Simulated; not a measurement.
# Y3Cu3B2P3: a trial structure relaxed, part 2 of 2

Aim: relax a trial structure of Y3Cu3B2P3 and see where it ends.

DFT PBE, scalar-relativistic, plane waves, PAW. Earlier steps stand in the parts before.

**4. Full relaxation**

The end of the coarse run is made exact in the group found at a tolerance of 0.06 Å and reduced to its primitive cell.

Input file input.yaml:

```yaml
crystal:
  lattice:
    - [5.9744202699, 0.0, 0.0]
    - [-2.9872101349, 5.1739997266, 0.0]
    - [0.0, 0.0, 9.9132269539]
  atoms:
    - { symbol: "Y", position: [0.0, 0.0, 0.1492737686] }
    - { symbol: "Y", position: [0.0, 0.0, 0.8507262314] }
    - { symbol: "Y", position: [0.0, 0.0, 0.5] }
    - { symbol: Cu, position: [0.5, 0.0, 0.5] }
    - { symbol: Cu, position: [0.0, 0.5, 0.5] }
    - { symbol: Cu, position: [0.5, 0.5, 0.5] }
    - { symbol: B, position: [0.3333333333, 0.6666666667, 0.5] }
    - { symbol: B, position: [0.6666666667, 0.3333333333, 0.5] }
    - { symbol: P, position: [0.5, 0.0, 0.0] }
    - { symbol: P, position: [0.0, 0.5, 0.0] }
    - { symbol: P, position: [0.5, 0.5, 0.0] }
basis:
  ecutwfc: 420
kpoints:
  mp_grid: { grid: [6, 6, 4] }
hamiltonian:
  xc: pbe
scf:
  occupations: { method: gaussian, width: 0.1 }
output:
  forces: true
  stress: true
  eigenvalues: true
relax:
  adjacent_minimum: "off"
  f_tol: 0.01
  max_steps: 80
  cell: { stress_tol: 0.05 }
```

The run is started by

```sh
$ dft run input.yaml --threads 1 --pin off --max-ram 2560MiB --backend cpu --events-out ev --progress --plain --runs-dir out
```

The log of the run:

```text
Warning: RAYON_NUM_THREADS=1 ignored (pool sized by the plan → 1); use --threads N
Engine: dft, aarch64-unknown-linux-gnu
Pseudopotentials: kind: paw
Pseudopotential: Y, paw, valence charge 11, recommended cutoff 420 eV (normal), Y.paw
Pseudopotential: Cu, paw, valence charge 19, recommended cutoff 420 eV (normal), Cu.paw
Pseudopotential: B, paw, valence charge 3, recommended cutoff 420 eV (normal), B.paw
Pseudopotential: P, paw, valence charge 5, recommended cutoff 420 eV (normal), P.paw
Functional definition: PBE
  parameter kappa = 0.804
  parameter beta = 0.06672455060314922
  exchange = pbe_x(kappa = kappa, mu = beta*pi^2/3)
  correlation = pbe_c(beta = beta)
Crystal: 11 atoms, lattice volume = 306.434 Å³
Basis set: ecut = 420 eV, 5997 PW (Γ), exchange–correlation on 80×80×144 points (8 copies of the dense FFT grid, shifted against one another)
Bands: 67, of which v1, the nominal top of the filled ones, is band 56 counted from 1 (55 counted from 0)
Symmetry: 24 space group operations
Space group: P6/mmm (ITA 191), of the structure as read, at distance tolerance 6.7e-5 Å
k-points: 21 of 144
Non-local potential: Y, projectors of the file, l = 0: 3, l = 1: 2, l = 2: 2, l = 3: 1
Non-local potential: Cu, projectors of the file, l = 0: 3, l = 1: 2, l = 2: 3, l = 3: 1
Non-local potential: B, projectors of the file, l = 0: 2, l = 1: 2, l = 2: 1
Non-local potential: P, projectors of the file, l = 0: 2, l = 1: 2, l = 2: 2
PAW form: soft (Blöchl's): semilocal exchange-correlation on the pseudo side does not see the compensation charge
PAW one-centre angular grid: Y, 590 points (default); XC on 64 Gauss nodes
PAW one-centre angular grid: Cu, 590 points (default); XC on 64 Gauss nodes
PAW one-centre angular grid: B, 110 points (default); XC on 64 Gauss nodes
PAW one-centre angular grid: P, 110 points (default); XC on 64 Gauss nodes
Initial density: superposition of atomic densities (neutral atoms: chi_scale 0, normalization atom), corrected by the library's trained network
Initial wavefunctions: pseudopotential atomic-orbital guess
Functional: x = pbe(κ = 0.804, μ = 0.2195149727645171), c = pbe(β = 0.06672455060314922)
SCF iter   1: F=—  HF=-33990.195149 eV  |F-HF|=—  |Δ(HF+E_count)|=         —  Δρ=8.31e-3  dr2=5.27e-1  ethr=1.77e-3  ⟨swp⟩=7.1  Hψ=5859  notcnv=0
preconditioner: auto → LDOS  [metal: Δε(μ)=0.083 eV  Ē_g=5.400 eV  σ=0.100 eV  W_gap=0.44  n_scr=66 (ndim 8)  ℏωp=16.8 eV  f_vac=0.138  D(μ)=7.28/eV (n_scr^D=36)  β→1.0]
SCF iter   2: F=—  HF=-33990.150466 eV  |F-HF|=—  |Δ(HF+E_count)|=   4.47e-2  Δρ=1.00e-2  dr2=2.79e-1  ethr=4.75e-4  ⟨swp⟩=2.7  Hψ=2387  notcnv=0  defer=85
SCF iter   3: F=—  HF=-33990.134363 eV  |F-HF|=—  |Δ(HF+E_count)|=   1.61e-2  Δρ=7.69e-3  dr2=1.30e-1  ethr=2.51e-4  ⟨swp⟩=2.0  Hψ=2093  notcnv=0  defer=85
SCF iter   4: F=—  HF=-33990.113561 eV  |F-HF|=—  |Δ(HF+E_count)|=   2.08e-2  Δρ=2.28e-3  dr2=1.53e-2  ethr=1.17e-4  ⟨swp⟩=2.0  Hψ=2140  notcnv=0  defer=68
SCF iter   5: F=—  HF=-33990.111849 eV  |F-HF|=—  |Δ(HF+E_count)|=   1.71e-3  Δρ=6.20e-4  dr2=1.08e-3  ethr=1.38e-5  ⟨swp⟩=2.0  Hψ=1833  notcnv=0  defer=68
SCF iter   6: F=—  HF=-33990.111722 eV  |F-HF|=—  |Δ(HF+E_count)|=   1.27e-4  Δρ=7.82e-5  dr2=3.01e-5  ethr=9.69e-7  ⟨swp⟩=2.0  Hψ=1942  notcnv=0  defer=68
SCF iter   7: F=—  HF=-33990.111936 eV  |F-HF|=—  |Δ(HF+E_count)|=   2.14e-4  Δρ=2.72e-5  dr2=2.19e-6  ethr=2.71e-8  ⟨swp⟩=2.2  Hψ=2193  notcnv=0  defer=68
SCF iter   8: F=—  HF=-33990.111937 eV  |F-HF|=—  |Δ(HF+E_count)|=   8.54e-7  Δρ=9.17e-6  dr2=2.86e-7  ethr=1.98e-9  ⟨swp⟩=2.2  Hψ=2181  notcnv=0  defer=68
SCF iter   9: F=-33990.111937 eV  HF=-33990.111937 eV  |F-HF|=1.35e-8  |Δ(HF+E_count)|=   1.02e-7  Δρ=3.10e-6  dr2=2.87e-8  ethr=9.01e-11  ⟨swp⟩=13.1  Hψ=6618  notcnv=0
SCF 1 converged in 9 iterations: F = -33990.111937 eV  dr2 = 2.87e-8
relax step   1: F+E_penalty+E_count = -33990.11193694 eV  Δ(F+E_penalty+E_count) = +0.000e0 eV  max|allowed force component| = 5.701e-3 eV/Å  Δτ_max = 0.0000 Å  P = -0.060 GPa  Ω = 306.434 Å³  (9 SCF iters, dr2 threshold 1.00e-7 eV, accepted)
Crystal: 11 atoms, lattice volume = 304.134 Å³
Basis set: ecut = 420 eV, 5913 PW (Γ), exchange–correlation on 80×80×144 points (8 copies of the dense FFT grid, shifted against one another)
Initial density: handed on by an earlier stage of this run
Initial wavefunctions: those handed on with the density
iter 1 solved again at ethr=2.25e-5 eV; its pass at ethr=3.10e-3 eV (dr2=2.50e-2 eV) is discarded
SCF iter   1: F=—  HF=-33990.117443 eV  |F-HF|=—  |Δ(HF+E_count)|=         —  Δρ=1.92e-3  dr2=2.56e-2  ethr=2.25e-5  ⟨swp⟩=2.2  Hψ=6696  notcnv=0
preconditioner: auto → LDOS  [metal: Δε(μ)=0.052 eV  Ē_g=5.282 eV  σ=0.100 eV  W_gap=0.28  n_scr=66 (ndim 8)  ℏωp=16.9 eV  f_vac=0.122  D(μ)=8.58/eV (n_scr^D=54)  β→1.0]
SCF iter   2: F=—  HF=-33990.116888 eV  |F-HF|=—  |Δ(HF+E_count)|=   5.55e-4  Δρ=2.65e-3  dr2=1.32e-2  ethr=2.25e-5  ⟨swp⟩=2.0  Hψ=2031  notcnv=0
SCF iter   3: F=—  HF=-33990.114610 eV  |F-HF|=—  |Δ(HF+E_count)|=   2.28e-3  Δρ=3.38e-4  dr2=3.32e-4  ethr=1.19e-5  ⟨swp⟩=2.0  Hψ=1877  notcnv=0
SCF iter   4: F=—  HF=-33990.114618 eV  |F-HF|=—  |Δ(HF+E_count)|=   8.35e-6  Δρ=1.71e-4  dr2=1.06e-4  ethr=2.99e-7  ⟨swp⟩=2.6  Hψ=2093  notcnv=0
SCF iter   5: F=—  HF=-33990.114817 eV  |F-HF|=—  |Δ(HF+E_count)|=   1.99e-4  Δρ=9.31e-5  dr2=2.43e-5  ethr=9.56e-8  ⟨swp⟩=1.3  Hψ=1416  notcnv=0
SCF iter   6: F=—  HF=-33990.114815 eV  |F-HF|=—  |Δ(HF+E_count)|=   1.90e-6  Δρ=1.17e-5  dr2=4.22e-7  ethr=2.19e-8  ⟨swp⟩=2.0  Hψ=1942  notcnv=0
SCF iter   7: F=—  HF=-33990.114816 eV  |F-HF|=—  |Δ(HF+E_count)|=   4.02e-7  Δρ=1.11e-5  dr2=3.79e-7  ethr=2.04e-10  ⟨swp⟩=8.6  Hψ=6470  notcnv=0
SCF iter   8: F=-33990.114815 eV  HF=-33990.114816 eV  |F-HF|=4.89e-8  |Δ(HF+E_count)|=   1.41e-8  Δρ=4.54e-6  dr2=5.66e-8  ethr=2.04e-10  ⟨swp⟩=3.1  Hψ=4620  notcnv=0
SCF 2 converged in 8 iterations: F = -33990.114815 eV  dr2 = 5.66e-8
relax step   2: F+E_penalty+E_count = -33990.11481550 eV  Δ(F+E_penalty+E_count) = -2.879e-3 eV  max|allowed force component| = 1.940e-2 eV/Å  Δτ_max = 0.0064 Å  P = +0.010 GPa  Ω = 304.134 Å³  energy of the carried Pulay correction = +3.611e-4 eV  (8 SCF iters, dr2 threshold 2.26e-7 eV, accepted)
Crystal: 11 atoms, lattice volume = 303.761 Å³
iter 1 solved again at ethr=5.11e-6 eV; its pass at ethr=3.10e-3 eV (dr2=5.67e-3 eV) is discarded
SCF iter   1: F=—  HF=-33990.115037 eV  |F-HF|=—  |Δ(HF+E_count)|=         —  Δρ=5.78e-4  dr2=5.70e-3  ethr=5.11e-6  ⟨swp⟩=1.2  Hψ=5234  notcnv=0
preconditioner: auto → LDOS  [metal: Δε(μ)=0.020 eV  Ē_g=5.306 eV  σ=0.100 eV  W_gap=0.11  n_scr=66 (ndim 8)  ℏωp=16.9 eV  f_vac=0.121  D(μ)=8.52/eV (n_scr^D=54)  β→1.0]
SCF iter   2: F=—  HF=-33990.114716 eV  |F-HF|=—  |Δ(HF+E_count)|=   3.21e-4  Δρ=4.94e-4  dr2=6.76e-4  ethr=5.11e-6  ⟨swp⟩=2.0  Hψ=1843  notcnv=0
SCF iter   3: F=—  HF=-33990.114719 eV  |F-HF|=—  |Δ(HF+E_count)|=   2.68e-6  Δρ=4.13e-4  dr2=3.39e-4  ethr=6.09e-7  ⟨swp⟩=2.2  Hψ=2407  notcnv=0
SCF iter   4: F=—  HF=-33990.114643 eV  |F-HF|=—  |Δ(HF+E_count)|=   7.51e-5  Δρ=5.82e-5  dr2=2.00e-5  ethr=3.05e-7  ⟨swp⟩=2.0  Hψ=1929  notcnv=0
SCF iter   5: F=—  HF=-33990.114849 eV  |F-HF|=—  |Δ(HF+E_count)|=   2.06e-4  Δρ=1.99e-5  dr2=1.70e-6  ethr=1.81e-8  ⟨swp⟩=2.0  Hψ=1719  notcnv=0
SCF iter   6: F=—  HF=-33990.114850 eV  |F-HF|=—  |Δ(HF+E_count)|=   8.12e-7  Δρ=5.99e-6  dr2=1.43e-7  ethr=1.53e-9  ⟨swp⟩=2.1  Hψ=2280  notcnv=0
SCF iter   7: F=—  HF=-33990.114850 eV  |F-HF|=—  |Δ(HF+E_count)|=   3.15e-8  Δρ=2.78e-6  dr2=2.37e-8  ethr=2.12e-11  ⟨swp⟩=7.8  Hψ=6208  notcnv=0
SCF iter   8: F=-33990.114850 eV  HF=-33990.114850 eV  |F-HF|=6.55e-9  |Δ(HF+E_count)|=  3.93e-10  Δρ=1.49e-6  dr2=5.58e-9  ethr=2.12e-11  ⟨swp⟩=4.0  Hψ=3649  notcnv=0
SCF 3 converged in 8 iterations: F = -33990.114850 eV  dr2 = 5.58e-9
relax step   3: F+E_penalty+E_count = -33990.11485033 eV  Δ(F+E_penalty+E_count) = -3.483e-5 eV  max|allowed force component| = 3.210e-2 eV/Å  Δτ_max = 0.0056 Å  P = +0.002 GPa  Ω = 303.761 Å³  energy of the carried Pulay correction = +4.198e-4 eV  (8 SCF iters, dr2 threshold 2.35e-8 eV, rejected (line search))
[... 13 lines left out ...]
relax step   4: F+E_penalty+E_count = -33990.11490388 eV  Δ(F+E_penalty+E_count) = -8.838e-5 eV  max|allowed force component| = 1.388e-3 eV/Å  Δτ_max = 0.0022 Å  P = +0.003 GPa  Ω = 303.968 Å³  energy of the carried Pulay correction = +3.865e-4 eV  (9 SCF iters, accepted)
Initial wavefunctions: pseudopotential atomic-orbital guess (no wavefunctions were taken with the density)
iter 1 solved again at ethr=2.15e-7 eV; its pass at ethr=3.10e-3 eV (dr2=2.38e-4 eV) is discarded
SCF iter   1: F=—  HF=-33990.114366 eV  |F-HF|=—  |Δ(HF+E_count)|=         —  Δρ=8.67e-6  dr2=2.90e-8  ethr=2.15e-7  ⟨swp⟩=4.2  Hψ=10086  notcnv=0
eigensolver tolerance schedule: the retry pair's looser diagonalisation over-reported the residual by 8235.26 of it (diagonalisation noise at 1.33 of the residual, at the tolerance the schedule requests for it); recorded, not acted on — ethr = c·dr2/N_el stays at c = 1.0e-1
preconditioner: auto → LDOS  [metal: Δε(μ)=0.021 eV  Ē_g=5.308 eV  σ=0.100 eV  W_gap=0.12  n_scr=66 (ndim 8)  ℏωp=16.9 eV  f_vac=0.121  D(μ)=8.40/eV (n_scr^D=54)  β→1.0]
SCF iter   2: F=—  HF=-33990.114562 eV  |F-HF|=—  |Δ(HF+E_count)|=   1.96e-4  Δρ=1.06e-5  dr2=2.18e-7  ethr=2.61e-11  ⟨swp⟩=4.1  Hψ=3572  notcnv=0
SCF iter   3: F=—  HF=-33990.114562 eV  |F-HF|=—  |Δ(HF+E_count)|=   3.85e-8  Δρ=2.41e-6  dr2=1.07e-8  ethr=2.61e-11  ⟨swp⟩=3.0  Hψ=2659  notcnv=0
SCF iter   4: F=—  HF=-33990.114562 eV  |F-HF|=—  |Δ(HF+E_count)|=   1.64e-9  Δρ=1.54e-7  dr2=1.12e-10  ethr=9.60e-12  ⟨swp⟩=2.0  Hψ=1956  notcnv=0
SCF iter   5: F=-33990.114562 eV  HF=-33990.114562 eV  |F-HF|=1.46e-11  |Δ(HF+E_count)|=  7.28e-12  Δρ=6.45e-8  dr2=1.89e-11  ethr=1.00e-12  ⟨swp⟩=8.9  Hψ=5602  notcnv=0
SCF 5 converged in 5 iterations: F = -33990.114562 eV  dr2 = 1.89e-11
relax step   5: F+E_penalty+E_count = -33990.11456163 eV  Δ(F+E_penalty+E_count) = +3.422e-4 eV  max|allowed force component| = 1.394e-3 eV/Å  Δτ_max = 0.0000 Å  P = +0.002 GPa  Ω = 303.968 Å³  stress off target by 1.05e-2 GPa  SCF on the basis re-selected at this cell (its energy is not comparable with the rows above)  (5 SCF iters)
basis re-selected at this cell: Δ(F+E_penalty+E_count) = +3.422e-4 eV, ΔP = -0.001 GPa vs the last step (what re-selecting the basis moved, of the pressure what is left beyond the Pulay correction that the steps carried, after the strain that the cell walked since its last selection, with what the two solves' SCF thresholds leave and, on support functions, any second-order correction that the steps lacked; it is no measure of the basis error at this ecutwfc). This SCF's stress stands 1.05e-2 GPa from its target on what of the cell is left free (relax.cell.stress_tol is 5.00e-2 GPa) and its largest allowed force component is 1.39e-3 eV/Å (relax.f_tol is 1.00e-2 eV/Å): within both
SCF converged after 5 iterations
Free energy (F): -33990.114562 eV
Harris-Foulkes:  -33990.114562 eV  (|F-HF|=1.46e-11)
Internal energy: -33990.072549 eV  (E = F + TS)
E sigma→0 (E₀):  -33990.093555 eV
Entropy (-TS):   -0.042013 eV (-3.819 meV/atom)
Fermi energy:    5.285582 eV
--- Per-component energies (eV) ---
  E_band       = -2284.467014
  E_kinetic    = 2094.537380
  E_local      = -27540.710791  (includes V_loc(G=0)·N_el)
  E_nonlocal   = 1429.303787
  E_hartree    = 12214.172261
  E_xc         = -1024.885875
  E_vxc        = -1185.509685  (∫ρ·V_xc dr)
  E_paw        = -15311.721098  (= ΣΔE_a)
  E_vpaw       = -1510.433556  (= ΣTr[D̂ρ^β])
  E_aug_tail   = 0.000853  (compensation charges beyond the density's cutoff)
  E_ewald      = -5850.769065
  E_smearing   = -0.042013  (= −TS)
  E_closure    = 0.000000  (closes the sum)
  Σ components = -33990.114562   (vs F -33990.114562, Δ=0.00e0)
--- Forces (eV/Å), atoms counted from 1 ---
  atom   1  Y     -0.00000000     0.00000000     0.00139402
  atom   2  Y      0.00000000    -0.00000000    -0.00139402
  atom   3  Y     -0.00000000     0.00000000     0.00000000
  atom   4  Cu     0.00000000     0.00000000     0.00000000
  atom   5  Cu     0.00000000    -0.00000000     0.00000000
  atom   6  Cu     0.00000000     0.00000000     0.00000000
  atom   7  B     -0.00000000     0.00000000     0.00000000
  atom   8  B      0.00000000    -0.00000000    -0.00000000
  atom   9  P      0.00000000     0.00000000     0.00000000
  atom  10  P      0.00000000    -0.00000000     0.00000000
  atom  11  P      0.00000000    -0.00000000     0.00000000
  max |Σ_I F_I| component: 3.70e-17 eV/Å
--- Stress (GPa, compression-positive) ---
        0.008505      -0.000000      -0.000000
       -0.000000       0.008505       0.000000
       -0.000000       0.000000      -0.010453
  P = ⅓ Tr σ = 0.0022 GPa (0.022 kbar)
--- Band table (eV; the first three rows and the last of 21) ---
  k-point 0: bands = ["-108.1550", "-108.1543", "-108.1543", "-66.0092", "-66.0002", "-66.0002", "-65.3271", "-65.3271", "-65.3231", "-65.2194", "-65.2182", "-65.2182", "-38.3330", "-38.2388", "-37.7833", "-18.6208", "-18.2701", "-18.2701", "-18.1732", "-18.1732", "-17.9994", "-17.7430", "-17.7430", "-17.6856", "-5.4375", "-3.9106", "-2.6783", "-2.6783", "-0.8103", "-0.8103", "-0.3114", "0.4589", "0.9719", "1.1660", "1.1660", "1.3652", "1.6989", "1.6989", "1.9608", "1.9608", "2.1069", "2.1439", "2.1439", "2.1492", "2.3087", "2.3087", "2.4040", "2.4737", "4.0134", "4.0134", "4.0742", "4.1764", "4.1764", "4.1945", "4.9870", "4.9870", "6.6686", "6.6686", "6.7198", "7.1371", "7.1371", "7.4613", "7.5318", "7.5318", "7.5349", "7.6327", "8.7432"]
  k-point 1: bands = ["-108.1550", "-108.1543", "-108.1543", "-66.0092", "-66.0002", "-66.0002", "-65.3271", "-65.3271", "-65.3231", "-65.2194", "-65.2182", "-65.2182", "-38.3329", "-38.2389", "-37.7833", "-18.6324", "-18.2699", "-18.2699", "-18.1735", "-18.1735", "-17.9528", "-17.7429", "-17.7429", "-17.7209", "-5.4371", "-3.9113", "-2.6783", "-2.6783", "-0.8103", "-0.8103", "-0.3112", "0.4586", "0.9673", "1.1658", "1.1658", "1.3652", "1.6987", "1.6987", "1.9598", "1.9598", "2.1069", "2.1092", "2.1445", "2.1445", "2.3084", "2.3084", "2.4040", "2.6155", "3.8061", "3.9996", "3.9996", "4.1790", "4.1790", "4.5201", "5.0213", "5.0213", "6.1347", "6.5022", "6.5022", "7.1173", "7.4837", "7.4837", "7.4862", "7.4862", "7.6328", "8.4023", "8.7518"]
  k-point 2: bands = ["-108.1550", "-108.1543", "-108.1543", "-66.0092", "-66.0002", "-66.0002", "-65.3271", "-65.3271", "-65.3231", "-65.2194", "-65.2183", "-65.2183", "-38.3328", "-38.2391", "-37.7832", "-18.6434", "-18.2697", "-18.2697", "-18.1738", "-18.1738", "-17.8830", "-17.7801", "-17.7428", "-17.7428", "-5.4367", "-3.9120", "-2.6782", "-2.6782", "-0.8104", "-0.8104", "-0.3111", "0.4582", "0.9627", "1.1657", "1.1657", "1.3652", "1.6985", "1.6985", "1.9589", "1.9589", "2.0832", "2.1069", "2.1452", "2.1452", "2.3081", "2.3081", "2.4040", "2.7789", "3.5887", "3.9866", "3.9866", "4.1815", "4.1815", "5.0556", "5.0556", "5.1133", "5.2600", "6.4030", "6.4030", "7.2081", "7.4409", "7.4409", "7.6328", "8.0076", "8.0076", "8.2133", "8.2133"]
  k-point 20: bands = ["-108.1547", "-108.1547", "-108.1543", "-66.0047", "-66.0047", "-66.0002", "-65.3272", "-65.3251", "-65.3251", "-65.2188", "-65.2188", "-65.2182", "-38.3328", "-38.2391", "-37.7830", "-18.6428", "-18.2713", "-18.2713", "-18.1745", "-18.1745", "-17.8829", "-17.7801", "-17.7475", "-17.7475", "-4.3802", "-4.3802", "-2.9057", "-2.8399", "-2.8399", "-0.3582", "0.5846", "0.9428", "0.9428", "0.9490", "0.9490", "1.6020", "1.6020", "1.7744", "1.8788", "2.0862", "2.2445", "2.2445", "2.2563", "2.2563", "2.5508", "2.6302", "2.9624", "2.9624", "3.9832", "3.9832", "4.7206", "4.7206", "4.8213", "5.0113", "5.0113", "5.3853", "5.4070", "5.6299", "5.6299", "6.6844", "6.6844", "7.1961", "7.2714", "7.3427", "7.3427", "7.3504", "7.7259"]
--- Relaxed structure (4 steps of the walk, 3 accepted, 1 SCFs on fresh bases) ---
  F+E_penalty+E_count = -33990.11456163 eV   max|allowed force component| = 1.394e-3 eV/Å   (the final SCF, on the basis selected at the relaxed cell)
  cell:  # Å, volume = 303.9680 Å³
    - [5.976147616056384, -2.887569146233943e-11, -4.4503912674783014e-30]
    - [-2.988073808003185, 5.175495652285079, 7.977210649908747e-19]
    - [5.663781061187756e-34, 1.5284094281006202e-18, 9.827760676016307]
  atoms:
    - { symbol: Y, position: [-1.5360362220679537e-20, -3.0720724441615986e-20, 0.15014029904456788] }
    - { symbol: Y, position: [1.536036222067929e-20, 3.072072444161603e-20, 0.8498597009554322] }
    - { symbol: Y, position: [1.0833355937178202e-34, 0.0, 0.5000000000000001] }
    - { symbol: Cu, position: [0.5000000000000001, -1.579150609719516e-28, 0.5000000000000001] }
    - { symbol: Cu, position: [2.7681746482596153e-17, 0.5000000000000001, 0.5000000000000001] }
    - { symbol: Cu, position: [0.5, 0.49999999999999994, 0.5000000000000001] }
    - { symbol: B, position: [0.33333333333333337, 0.6666666666666667, 0.5000000000000001] }
    - { symbol: B, position: [0.6666666666666667, 0.3333333333333333, 0.5000000000000001] }
    - { symbol: P, position: [0.5000000000000001, 4.697970458382976e-39, -1.5908254185350557e-20] }
    - { symbol: P, position: [2.7755575615628914e-17, 0.5000000000000001, -1.5908254185350554e-20] }
    - { symbol: P, position: [0.5, 0.49999999999999994, -1.590825418535055e-20] }
```

Run time: 5.2 min. Hardware: 1 thread of Arm Neoverse N1, shared host; peak memory 0.73 GiB.

Relaxation path:

```csv
step,E - E(step 1) (eV/cell),largest force component (eV/Å),pressure (GPa),volume (Å³)
1,0.0000,0.0057,-0.06,306.43
2,-0.0029,0.0194,0.01,304.13
3,-0.0029,0.0321,0.00,303.76
4,-0.0030,0.0014,0.00,303.97
5,-0.0026,0.0014,0.00,303.97
```

Step 1 is the start. Step 5 repeats the geometry before it on a plane-wave basis chosen anew for that cell, so its energy need not be comparable with the rows above. Step 3 was tried and not accepted.

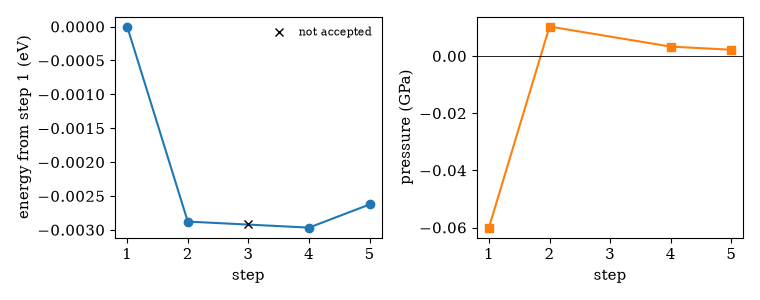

Energy and pressure along the relaxation.

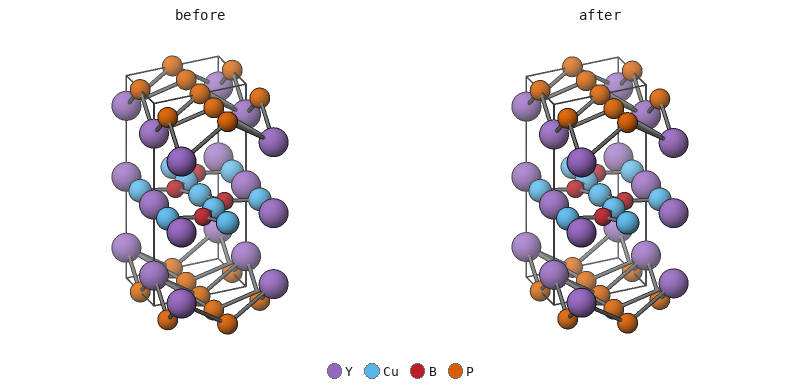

The structure before (left) and after (right) the relaxation, drawn at the same scale.

|  | before | after | change |
| --- | --- | --- | --- |
| a (Å) | 5.974 | 5.976 | 0.0 % |
| b (Å) | 5.974 | 5.976 | 0.0 % |
| c (Å) | 9.913 | 9.828 | -0.9 % |
| volume (Å³/atom) | 27.86 | 27.63 | -0.8 % |
| shortest distance (Å) | 1.725 | 1.725 | 0.0 % |
| space group (0.01 Å) | P6/mmm | P6/mmm | same |

Forces and stress were held to the start's 24 operations: a distortion of lower symmetry was not tested.

**5. What came out**

This closing draws on all 2 parts. Changes of volume or cell count from the first structure of part 1.

| quantity | value |
| --- | --- |
| symmetry at the end (tolerance 0.05 Å) | space group P6/mmm (No. 191) |
| conventional cell | a = 5.976 Å, b = 5.976 Å, c = 9.828 Å, α = 90.00°, β = 90.00°, γ = 120.00° |
| volume | 27.63 Å³/atom |
| energy over the elements, black P | +0.94 eV/atom |
| gap on the mesh | none (metal) |

The space group P6/mmm (No. 191) is kept, and the volume per atom grows by 54.8 % from the first guess. With a positive formation energy it can't be a ground state. No finished test with a distortion of lower symmetry is shown, so the end may be a saddle point.
